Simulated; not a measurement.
# Structure of CsSnI₃

CsSnI₃ (space group Pm3̄m, No. 221), a = 6.135 Å. The picture shows the structure after relaxing cell and atoms with PBEsol.

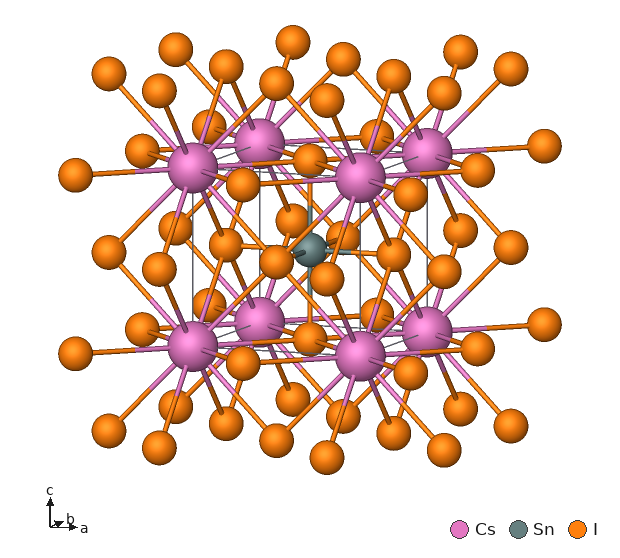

Thin lines mark the conventional cell. Atoms beyond the cell are drawn where they complete the neighbours of those inside.

## Read from the plot

1. How many I atoms surround each Cs, and how are they arranged?
2. By how many I atoms is Sn surrounded, and in which shape?

## Answers

1. Twelve I, at the corners of a regular cuboctahedron, 4.34 Å away.
2. Six I, at the corners of a regular octahedron, 3.07 Å away.

This arrangement was built for the calculation; it isn't taken from a measured crystal.

The run (cell relaxation, PBEsol, CsSnI3, 5 atoms, k-mesh 6×6×6, cutoff 420 eV) took 7.7 s on 8 threads of Arm Neoverse V2, shared host.
